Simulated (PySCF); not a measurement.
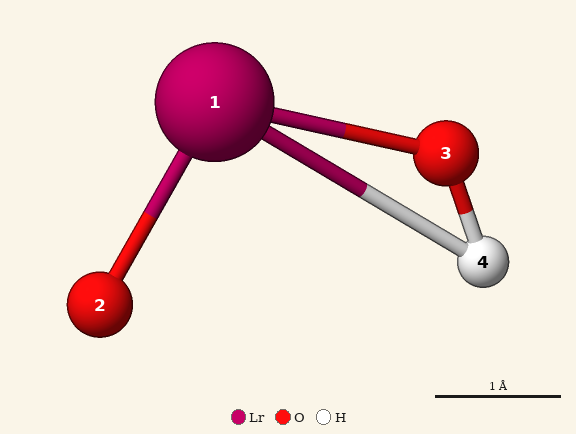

Orthographic view with a scale bar. The species is neutral and a spin singlet. The computed structure is the end point of a PBE/RSC97/def2-SVP with core potentials optimisation.

Give an XYZ file in the frame of the picture: x to the right, y up, z towards the viewer, origin at the mean of the atomic positions.

```xyz
4
HLrO2
Lr  -0.77   0.83   0.47
O   -1.69  -0.79   0.35
O    1.08   0.42  -0.25
H    1.38  -0.45  -0.57
```

The search tried a few shapes and spins; others may lie lower.

Run time: the calculation behind this (4 atoms in its input) took 88 s of wall time on 4 threads (processor not recorded).
